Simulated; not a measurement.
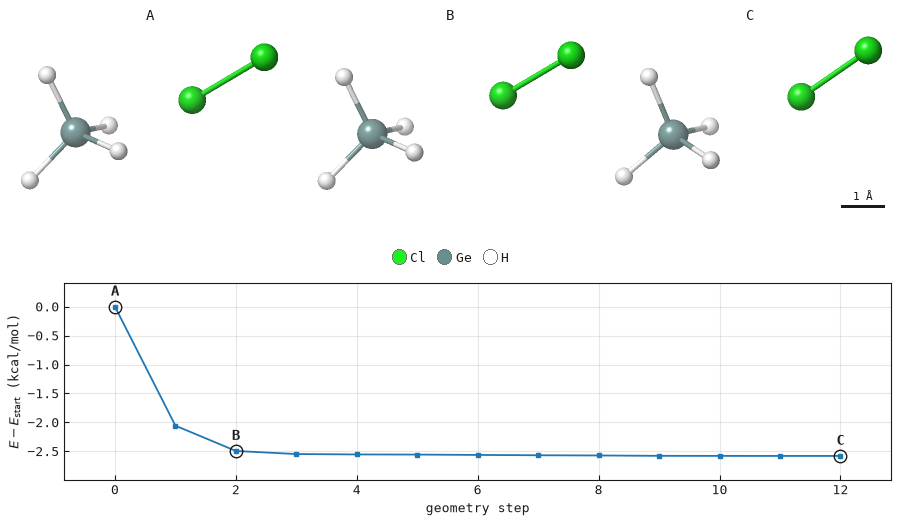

Frames of a relaxation of GeH4Cl2, marked on the history of the run. A ball-and-stick model, seen at a tilt.

Theory: RKS PBE0-D4/def2-TZVP. Settings: force threshold 0.005 eV/Å; at most 200 steps.

### Describe the path.

After 12 geometry steps the energy has fallen by 2.58 kcal/mol. The largest force component goes from 1.4 to 0.002 eV/Å. The forces were under the threshold at step 5 (counted from 0), but the run went on from there. The atom that moves furthest after the best rigid fit is an H atom (0.28 Å). Largest moves by element: H 0.28 Å, Cl 0.26 Å, Ge 0.08 Å. Among the contacts that change: Cl–Ge 3.333 → 3.650 Å, Cl–Cl 2.094 → 1.987 Å, Ge–H 1.566 → 1.540 Å, Ge–H 1.549 → 1.534 Å. From step 0 to 2: a Cl atom moves most (0.31 Å), energy −2.49 kcal/mol. From step 2 to 12: an H atom moves most (0.20 Å), energy −0.09 kcal/mol.

| step | E − E(0), kcal/mol | largest force component, eV/Å |
| --- | --- | --- |
| 0 | 0.00 | 1.4388 |
| 1 | -2.06 | 0.5708 |
| 2 | -2.49 | 0.3047 |
| 3 | -2.55 | 0.0621 |
| 4 | -2.55 | 0.0053 |
| 5 | -2.56 | 0.0040 |
| 6 | -2.56 | 0.0454 |
| 7 | -2.57 | 0.0139 |
| 8 | -2.57 | 0.0039 |
| 9 | -2.58 | 0.0404 |
| 10 | -2.58 | 0.0218 |
| 11 | -2.58 | 0.0058 |
| 12 | -2.58 | 0.0020 |

The PBE0-D4/def2-TZVP relaxation behind this (7 atoms in its input) took 12 s (wall time) on 4 threads of Intel Xeon 6975P-C. Launch command: `dft run in.yaml --threads 4 --pin off --events-out ev --progress --plain --max-ram 9574MiB`. The host was shared, so the time is rough. The program was a development build.
